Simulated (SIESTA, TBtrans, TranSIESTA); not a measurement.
# 1 layer of Ag in Nb(110), on the host's in-plane sites: electron transport, first of a series, part 3 of 3

Aim: the trend of the conductance over a series that starts from 1 layer of Ag in Nb(110), on the host's in-plane sites. The current runs along the third cell vector; the first and last atoms are layers of the leads.

SIESTA 5.4.2, TranSIESTA 5.4.2 and TBtrans 5.4.2; PBE, numerical atomic orbitals (DZP), PseudoDojo norm-conserving files converted to PSML; Green functions with half-infinite leads (the session's first sound run).

So far, transmission at the Fermi level: step 4 (T(E) at 0 V, 14 atoms, case layers 1) 0.568; step 6 (2 layers of Ag in Nb(110), on the host's in-plane sites, case …) 0.548; step 8 (16 atoms, case layers 3) 0.457.

### Step 10. T(E) at 0 V, 16 atoms, case layers 4

This step: PBE, numerical atomic orbitals (DZP), PseudoDojo norm-conserving files converted to PSML; open system by non-equilibrium Green functions (TBtrans 5.4.2).

TBT.fdf

```
TS.Voltage 0 eV
%block TBT.k
  16 0 0 0.0
  0 18 0 0.0
  0 0 1 0.0
%endblock TBT.k
%block TBT.Contour.line
  from -1.02 eV to 1.02 eV
  delta 0.04 eV
  method mid-rule
%endblock TBT.Contour.line
TBT.T.Bulk true
TBT.DOS.Gf true
TBT.T.Eig 0
TBT.Elecs.Eta 0.0001 eV
%include DEV.fdf
```

Launch:

```
> OMP_NUM_THREADS=1 mpirun -n 8 tbtrans TBT.fdf > s3.tbt0.out
```

Output:

```text
[set-up: chosen lines alone; mixer, timer, moment and ruler lines and repeats of a warning are left out throughout]
                           *  WELCOME TO TBtrans  *
reinit: Reading from file TBT.fdf
reinit: System Label: DEV
tbt: Number of transport k-points = 146
tbt: Electronic temperature (reference)             =  300.0000 K
tbt: No applied bias
tbt:           >> Electrodes <<
tbt: >> Left
tbt:   Chemical shift                               =    0.000000 eV
tbt:   Electronic temperature                       =  300.000000 K
[...]
tbt:   Electronic temperature                       =  300.000000 K
tbt:   Electrode self-energy imaginary Eta          =  0.1000E-03 eV
ts:              >> TBtrans contour <<
 Left principal cell is perfect!
 Right principal cell is perfect!
Region (8): [A]-device
  [ 5 -- 12 ]
  [ 1 -- 4 ]
  [ 5 -- 7 ]
  [ 13 -- 16 ]
  [ 10 -- 12 ]
Region (3): [TRI] device region
tbt: [memory] sum of electrode and sparse: 8.672 MB
tbt: Estimated file size of DEV.TBT.nc: 8.730 MB
[...]
Currents (ensure entire Fermi function window):
Left -> Right, V [V] / I [A]:  0.00000     V /  0.00000     A
Left -> Right, V [V] / P [W]:  0.00000     V /  0.00000     W
```

It took 60 s on 8 MPI ranks of Arm Neoverse V2, shared host; peak memory 0.37 GiB.

One spin. The transmission by energy, zero at the Fermi level:

```tsv
energy (eV)	transmission
-1.000	0.294
-0.960	0.303
-0.880	0.273
-0.760	0.237
-0.640	0.225
-0.520	0.235
-0.400	0.287
-0.280	0.369
-0.160	0.413
-0.080	0.422
-0.040	0.415
0.000	0.407
0.040	0.410
0.160	0.384
0.280	0.374
0.400	0.333
0.520	0.302
0.640	0.275
0.680	0.293
0.760	0.266
0.880	0.242
1.000	0.222
```

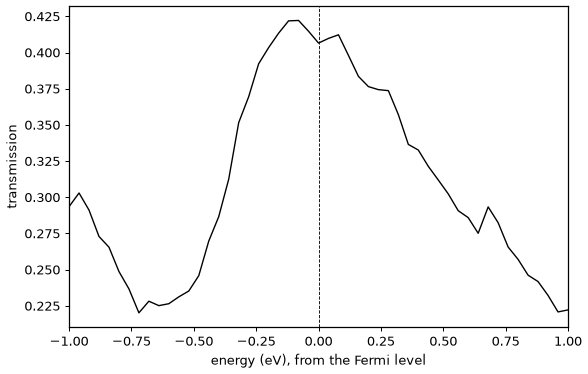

Transmission, plotted against energy.

The conductance is 0.411 G0, 28 % under that of the case layers 1. Per area that is a resistance of 0.00245 Ω µm², or 1.92 fΩ m² once the contact resistance of the lead's 1.896 channels (thermal mean) is taken off.

### Step 11. The junction at zero bias, 18 atoms, case layers 5

This step: PBE, numerical atomic orbitals (DZP), PseudoDojo norm-conserving files converted to PSML; open system by non-equilibrium Green functions (TranSIESTA 5.4.2).

System of this step: 5 layers of Ag in Nb(110), on the host's in-plane sites. The cell holds 18 atoms: 13 Nb and 5 Ag. Cell: a = 3.320 Å, b = 2.875 Å, c = 41.982 Å, α = 90.0°, β = 90.0°, γ = 54.7°. Regions: left electrode layer, 4 atoms (4 Nb); scattering region, 10 atoms (5 Nb and 5 Ag); right electrode layer, 4 atoms (4 Nb). The structure's axis is c.

Changed here: layers 5.

DEV.fdf

```
SystemLabel DEV
NumberOfAtoms 18
NumberOfSpecies 2
%block ChemicalSpeciesLabel
  1 41 Nb
  2 47 Ag
%endblock ChemicalSpeciesLabel
LatticeConstant 1.0 Ang
%block LatticeVectors
  3.320000 0.000000 0.000000
  1.660000 2.347595 0.000000
  0.000000 0.000000 41.981593
%endblock LatticeVectors
AtomicCoordinatesFormat Ang
%block AtomicCoordinatesAndAtomicSpecies
  0.000000 0.000000 1.173797 1
  1.660000 0.000000 3.521392 1
  0.000000 0.000000 5.868986 1
  1.660000 0.000000 8.216581 1
  0.000000 0.000000 10.564175 1
  1.660000 0.000000 12.911770 1
  0.000000 0.000000 15.231853 2
  1.660000 0.000000 17.524426 2
  0.000000 0.000000 19.816999 2
  1.660000 0.000000 22.109572 2
  0.000000 0.000000 24.402145 2
  1.660000 0.000000 26.722228 1
  0.000000 0.000000 29.069823 1
  1.660000 0.000000 31.417417 1
  0.000000 0.000000 33.765012 1
  1.660000 0.000000 36.112606 1
  0.000000 0.000000 38.460201 1
  1.660000 0.000000 40.807795 1
%endblock AtomicCoordinatesAndAtomicSpecies
XC.Functional GGA
XC.Authors PBE
PAO.BasisSize DZP
PAO.EnergyShift 0.01 Ry
PAO.SplitNorm 0.15
Mesh.Cutoff 300 Ry
ElectronicTemperature 300 K
Spin non-polarized
MaxSCFIterations 200
SCF.MustConverge true
SCF.DM.Tolerance 0.002
SCF.H.Tolerance 0.03 eV
TS.SCF.DM.Tolerance 0.0001
TS.SCF.H.Tolerance 2.205e-04 Ry
SCF.Mixer.Method Pulay
SCF.Mixer.Weight 0.05
SCF.Mixer.History 10
WriteMullikenPop 1
%block kgrid.MonkhorstPack
  8 0 0 0.0
  0 10 0 0.0
  0 0 2 0.0
%endblock kgrid.MonkhorstPack
%block TS.Elecs
  Left
  Right
%endblock TS.Elecs
%block TS.Elec.Left
  HS ELEC.TSHS
  DM-init bulk
  chemical-potential Left
  semi-inf-direction -A3
  electrode-position 1
  bulk true
  Eta 0.0001 eV
  Out-of-core true
  tbt.Out-of-core false
%endblock TS.Elec.Left
%block TS.Elec.Right
  HS ELEC.TSHS
  DM-init bulk
  chemical-potential Right
  semi-inf-direction +A3
  electrode-position end -1
  bulk true
  Eta 0.0001 eV
  Out-of-core true
  tbt.Out-of-core false
%endblock TS.Elec.Right
%block TS.ChemPots
  Left
  Right
%endblock TS.ChemPots
%block TS.ChemPot.Left
  mu V/2
  contour.eq
    begin
      C-Left
      T-Left
    end
%endblock TS.ChemPot.Left
%block TS.Contour.C-Left
  part circle
  from -110.0 eV + V/2 to -10 kT + V/2
  points 40
  method g-legendre
%endblock TS.Contour.C-Left
%block TS.Contour.T-Left
  part tail
  from prev to inf
  points 10
  method g-fermi
%endblock TS.Contour.T-Left
%block TS.ChemPot.Right
  mu -V/2
  contour.eq
    begin
      C-Right
      T-Right
    end
%endblock TS.ChemPot.Right
%block TS.Contour.C-Right
  part circle
  from -110.0 eV - V/2 to -10 kT - V/2
  points 40
  method g-legendre
%endblock TS.Contour.C-Right
%block TS.Contour.T-Right
  part tail
  from prev to inf
  points 10
  method g-fermi
%endblock TS.Contour.T-Right
TS.Elecs.Neglect.Principal true
TS.Contours.Eq.Pole 2.5 eV
%block TS.Contours.nEq
  neq
%endblock TS.Contours.nEq
%block TS.Contour.nEq.neq
  part line
  from -|V|/2 - 5 kT to |V|/2 + 5 kT
  delta 0.02 eV
  method mid-rule
%endblock TS.Contour.nEq.neq
Diag.ParallelOverK true
SaveElectrostaticPotential true
DM.UseSaveDM true
SolutionMethod transiesta
TS.Voltage 0 eV
TS.SCF.dQ.Converge false
TS.Contours.nEq.Eta 0.005 eV
```

Launch:

```
> OMP_NUM_THREADS=1 mpirun -n 8 siesta DEV.fdf > s4.scf0.out
```

Output:

```text
[...]
initatomlists: Number of atoms, orbitals, and projectors:     18   342   324
siesta: k-grid: Number of k-points = 93
ts: Voltage                                         =    0.0000 Volts
Attempting to read DM, EDM from TSDE file... Failed...
Attempting to read DM from file... Failed...
InitMesh: MESH = 30 x 30 x 450 = 405000
[...]
iscf     Eharris(eV)        E_KS(eV)     FreeEng(eV)     dDmax    Ef(eV) dHmax(eV)
[...]
ts-scf:   51   -48705.270367   -48705.260946   -48705.260946  0.000350 -5.268561  0.020709
[...]
ts-scf:   53   -48705.236873   -48705.240445   -48705.240445  0.000088 -5.268561  0.003843
ts-q:   159.021    51.019     0.981    51.019     0.979 -0.498E-03
ts-scf:   54   -48705.241102   -48705.240763   -48705.240763  0.000064 -5.268561  0.002820
[...]
SCF Convergence by DM+H criterion
max |DM_out - DM_in|         :     0.0000641121
max |H_out - H_in|      (eV) :     0.0028196152
     Q(TS) - Q(dev)          :    -0.0004976491
SCF cycle converged after 54 iterations
Total charge                  [Q]  :    263.99950
Excess charge                [dQ]  : -4.97649E-04
siesta:         Total =  -43109.127013
siesta:         Fermi =      -5.268561
Job completed
```

Elapsed: 5.8 min, on 8 MPI ranks; peak memory 1.9 GiB.

The open region is not held to a fixed charge; it ends 5.0e-4 electron under neutrality, which is small.

### Step 12. Transmission at zero bias, 18 atoms, case layers 5

This step: PBE, numerical atomic orbitals (DZP), PseudoDojo norm-conserving files converted to PSML; open system by non-equilibrium Green functions (TBtrans 5.4.2).

TBT.fdf is that of step 10.

Launch:

```
> OMP_NUM_THREADS=1 mpirun -n 8 tbtrans TBT.fdf > s4.tbt0.out
```

Output:

```text
[set-up: chosen lines alone; mixer, timer, moment and ruler lines and repeats of a warning are left out throughout]
                           *  WELCOME TO TBtrans  *
reinit: Reading from file TBT.fdf
reinit: System Label: DEV
tbt: Number of transport k-points = 146
tbt: Electronic temperature (reference)             =  300.0000 K
tbt: No applied bias
tbt:           >> Electrodes <<
tbt: >> Left
tbt:   Chemical shift                               =    0.000000 eV
tbt:   Electronic temperature                       =  300.000000 K
[...]
tbt:   Electronic temperature                       =  300.000000 K
tbt:   Electrode self-energy imaginary Eta          =  0.1000E-03 eV
ts:              >> TBtrans contour <<
 Left principal cell is perfect!
 Right principal cell is perfect!
Region (10): [A]-device
  [ 5 -- 14 ]
  [ 1 -- 4 ]
  [ 5 -- 7 ]
  [ 15 -- 18 ]
  [ 12 -- 14 ]
Region (4): [TRI] device region
tbt: [memory] sum of electrode and sparse: 9.345 MB
tbt: Estimated file size of DEV.TBT.nc: 9.810 MB
[...]
Currents (ensure entire Fermi function window):
Left -> Right, V [V] / I [A]:  0.00000     V /  0.00000     A
Left -> Right, V [V] / P [W]:  0.00000     V /  0.00000     W
```

It took 61 s on 8 MPI ranks; peak memory 0.38 GiB.

One spin. Transmission against energy, zero at the Fermi level:

```tsv
energy (eV)	transmission
-1.000	0.195
-0.920	0.209
-0.880	0.219
-0.800	0.207
-0.720	0.185
-0.600	0.244
-0.520	0.261
-0.400	0.296
-0.320	0.366
-0.200	0.414
-0.120	0.422
-0.080	0.430
0.000	0.414
0.120	0.405
0.200	0.383
0.320	0.376
0.400	0.360
0.480	0.341
0.600	0.286
0.720	0.246
0.800	0.243
0.880	0.220
1.000	0.227
```

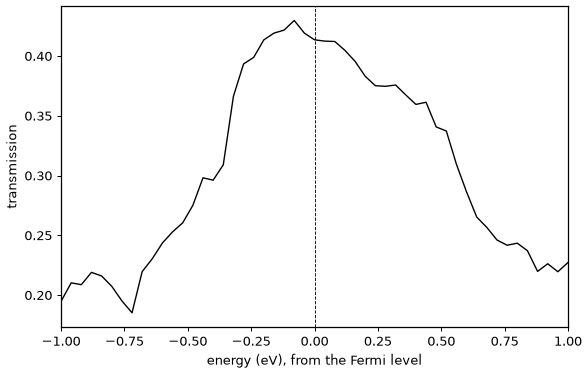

Transmission, plotted against energy.

The conductance is 0.416 G0, 27 % under that of the case layers 1. Per area that is a resistance of 0.00242 Ω µm², or 1.89 fΩ m² once the contact resistance of the lead's 1.896 channels (thermal mean) is taken off.

### Step 13. The junction at zero bias, 18 atoms, case layers 6

This step: PBE, numerical atomic orbitals (DZP), PseudoDojo norm-conserving files converted to PSML; open system by non-equilibrium Green functions (TranSIESTA 5.4.2).

System of this step: 6 layers of Ag in Nb(110), on the host's in-plane sites. The cell holds 18 atoms: 12 Nb and 6 Ag. Its edges and angles: a = 3.320 Å, b = 2.875 Å, c = 41.927 Å, α = 90.0°, β = 90.0°, γ = 54.7°. Regions: left electrode layer, 4 atoms (4 Nb); scattering region, 10 atoms (4 Nb and 6 Ag); right electrode layer, 4 atoms (4 Nb). The structure's axis is c.

Changed here: layers 6.

DEV.fdf: that of step 11 with these lines changed.

```diff
@@ -11,3 +11,3 @@
   1.660000 2.347595 0.000000
-  0.000000 0.000000 41.981593
+  0.000000 0.000000 41.926571
 %endblock LatticeVectors
@@ -26,9 +26,9 @@
   0.000000 0.000000 24.402145 2
-  1.660000 0.000000 26.722228 1
-  0.000000 0.000000 29.069823 1
-  1.660000 0.000000 31.417417 1
-  0.000000 0.000000 33.765012 1
-  1.660000 0.000000 36.112606 1
-  0.000000 0.000000 38.460201 1
-  1.660000 0.000000 40.807795 1
+  1.660000 0.000000 26.694717 2
+  0.000000 0.000000 29.014801 1
+  1.660000 0.000000 31.362395 1
+  0.000000 0.000000 33.709990 1
+  1.660000 0.000000 36.057584 1
+  0.000000 0.000000 38.405179 1
+  1.660000 0.000000 40.752774 1
 %endblock AtomicCoordinatesAndAtomicSpecies
```

Launch:

```
> OMP_NUM_THREADS=1 mpirun -n 8 siesta DEV.fdf > s5.scf0.out
```

Output:

```text
[...]
initatomlists: Number of atoms, orbitals, and projectors:     18   342   324
siesta: k-grid: Number of k-points = 93
ts: Voltage                                         =    0.0000 Volts
Attempting to read DM, EDM from TSDE file... Failed...
Attempting to read DM from file... Failed...
InitMesh: MESH = 30 x 30 x 450 = 405000
[...]
iscf     Eharris(eV)        E_KS(eV)     FreeEng(eV)     dDmax    Ef(eV) dHmax(eV)
[...]
ts-scf:   37   -51228.220231   -51228.214899   -51228.214899  0.000068 -5.262619  0.006511
[...]
ts-scf:   39   -51228.226504   -51228.218254   -51228.218254  0.000112 -5.262619  0.005321
ts-q:   165.019    51.019     0.981    51.019     0.981  0.263E-04
ts-scf:   40   -51228.208089   -51228.213246   -51228.213246  0.000087 -5.262619  0.002666
[...]
SCF Convergence by DM+H criterion
max |DM_out - DM_in|         :     0.0000871756
max |H_out - H_in|      (eV) :     0.0026659858
     Q(TS) - Q(dev)          :     0.0000263417
SCF cycle converged after 40 iterations
Total charge                  [Q]  :    270.00003
Excess charge                [dQ]  :  2.63417E-05
siesta:         Total =  -45632.099496
siesta:         Fermi =      -5.262619
Job completed
```

The job ended after 4.7 min (8 MPI ranks; peak memory 1.9 GiB).

The open region is not held to a fixed charge; it ends 2.6e-5 electron over neutrality, which is small.

### Step 14. Transmission at zero bias, 18 atoms, case layers 6

This step: PBE, numerical atomic orbitals (DZP), PseudoDojo norm-conserving files converted to PSML; open system by non-equilibrium Green functions (TBtrans 5.4.2).

TBT.fdf is that of step 12.

Launch:

```
> OMP_NUM_THREADS=1 mpirun -n 8 tbtrans TBT.fdf > s5.tbt0.out
```

Output:

```text
[set-up: chosen lines alone; mixer, timer, moment and ruler lines and repeats of a warning are left out throughout]
                           *  WELCOME TO TBtrans  *
reinit: Reading from file TBT.fdf
reinit: System Label: DEV
tbt: Number of transport k-points = 146
tbt: Electronic temperature (reference)             =  300.0000 K
tbt: No applied bias
tbt:           >> Electrodes <<
tbt: >> Left
tbt:   Chemical shift                               =    0.000000 eV
tbt:   Electronic temperature                       =  300.000000 K
[...]
tbt:   Electronic temperature                       =  300.000000 K
tbt:   Electrode self-energy imaginary Eta          =  0.1000E-03 eV
ts:              >> TBtrans contour <<
 Left principal cell is perfect!
 Right principal cell is perfect!
Region (10): [A]-device
  [ 5 -- 14 ]
  [ 1 -- 4 ]
  [ 5 -- 7 ]
  [ 15 -- 18 ]
  [ 12 -- 14 ]
Region (4): [TRI] device region
tbt: [memory] sum of electrode and sparse: 9.110 MB
tbt: Estimated file size of DEV.TBT.nc: 9.810 MB
[...]
Currents (ensure entire Fermi function window):
Left -> Right, V [V] / I [A]:  0.00000     V /  0.00000     A
Left -> Right, V [V] / P [W]:  0.00000     V /  0.00000     W
```

The job ended after 61 s (8 MPI ranks; peak memory 0.38 GiB).

One spin. The transmission by energy, zero at the Fermi level:

```tsv
energy (eV)	transmission
-1.000	0.227
-0.960	0.240
-0.840	0.201
-0.680	0.203
-0.520	0.236
-0.400	0.271
-0.240	0.407
-0.200	0.449
-0.080	0.439
0.000	0.410
0.080	0.400
0.240	0.359
0.400	0.334
0.520	0.297
0.680	0.258
0.840	0.220
1.000	0.219
```

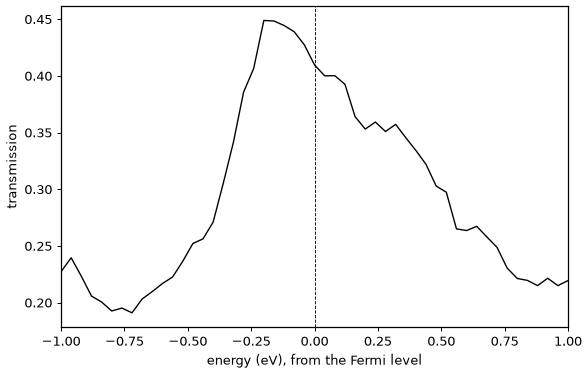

Transmission, plotted against energy.

The conductance is 0.413 G0, 27 % under that of the case layers 1. Per area that is a resistance of 0.00243 Ω µm², or 1.90 fΩ m² once the contact resistance of the lead's 1.896 channels (thermal mean) is taken off.

### Step 15. Comparing the runs

The series side by side:

```tsv
case	conductance (G₀)
layers 1	0.5685
layers 2	0.5488
layers 3	0.4555
layers 4	0.4107
layers 5	0.4156
layers 6	0.4132
```

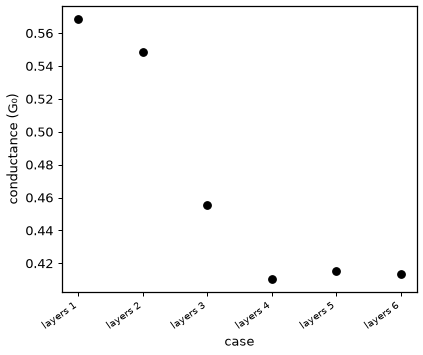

The series as plots.

The runs together. The transmission by energy, zero at the Fermi level:

```tsv
energy (eV)	layers 1	layers 2	layers 3	layers 4	layers 5	layers 6
-1.0000	0.426	0.248	0.223	0.294	0.195	0.227
-0.9600	0.423	0.265	0.225	0.303	0.210	0.240
-0.7600	0.360	0.269	0.186	0.237	0.195	0.195
-0.5200	0.394	0.348	0.194	0.235	0.261	0.236
-0.2400	0.592	0.607	0.401	0.392	0.399	0.407
-0.1600	0.582	0.633	0.445	0.413	0.419	0.448
-0.1200	0.587	0.615	0.465	0.422	0.422	0.444
-0.0800	0.588	0.594	0.464	0.422	0.430	0.439
0.0000	0.568	0.548	0.457	0.407	0.414	0.410
0.2400	0.489	0.434	0.389	0.374	0.375	0.359
0.4800	0.415	0.362	0.321	0.312	0.341	0.303
0.7600	0.365	0.279	0.248	0.266	0.242	0.231
1.0000	0.354	0.259	0.235	0.222	0.227	0.219
```

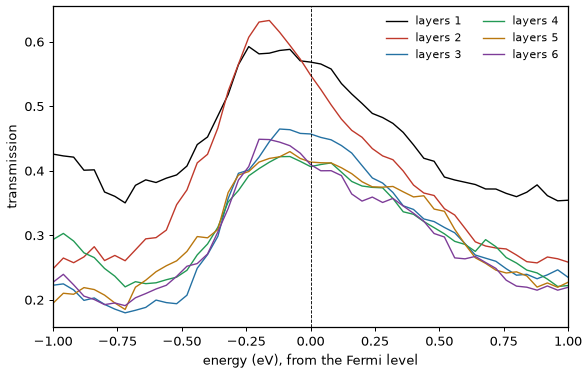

Transmission against energy.

### Step 16. Trend over the series

This step: conductance over a series of junctions (SIESTA post-processed).

The members are gathered to read the trend.

Conductance against layers:

```tsv
layers	conductance (G0 = 2e²/h, a cell)
1.00	0.568
2.00	0.549
3.00	0.455
4.00	0.411
5.00	0.416
6.00	0.413
```

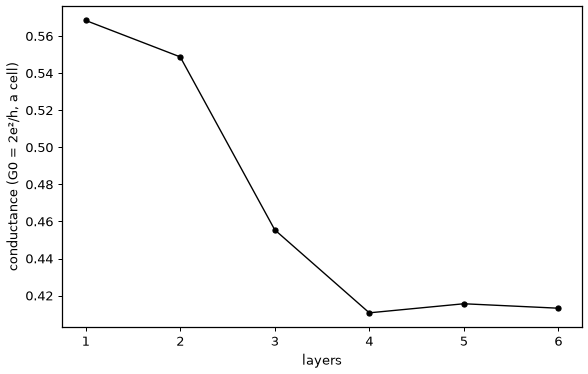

Conductance, plotted against layers.

### Step 17. Outcome

| Property | Result |
| --- | --- |
| conductance, layers 1 | 0.568 G₀ |
| conductance, layers 6 | 0.413 G₀ |

What this shows: The conductance goes from 0.568 to 0.413 G0 as the number of layers goes from 1 to 6, not monotonically: its largest value, 0.568 G0, lies at 1 and its least, 0.411 G0, at 4. In the case layers 1 the junction passes 30 % of what the lead's channels allow. The geometry stands as built, unrelaxed; at zero bias the first case bears forces up to 0.75 eV/Å on atoms away from the electrode layers. The transverse mesh and the energy step were not refined, so the conductance is not shown to be converged. TranSIESTA warns that the electrodes have fewer than the 20 k-points along the current that it recommends. The film keeps the host's in-plane lattice and layer stacking, a strained phase that need not be stable. bcc stacking is not the stable structure of Ag, so the film is a hypothetical or metastable phase. Of the session's 22 records, 8 are not shown: repeated electrode runs and relaxations, cycles of the same form as earlier ones, some side tests of settings, or summaries that rest on unsound runs.

[Logs are printed without paths, hosts, clocks, repeated set-up lines and the standing remarks that a program may print on its own settings, such as how far it seeks lower states.]

[Hosts, paths, dates, database ids (printed as entryN), source tags and the programs' standing remarks are cut or masked in the printed files.]

[The hand estimate by Mott's formula is printed only where it lies within 25 % of the full integral.]
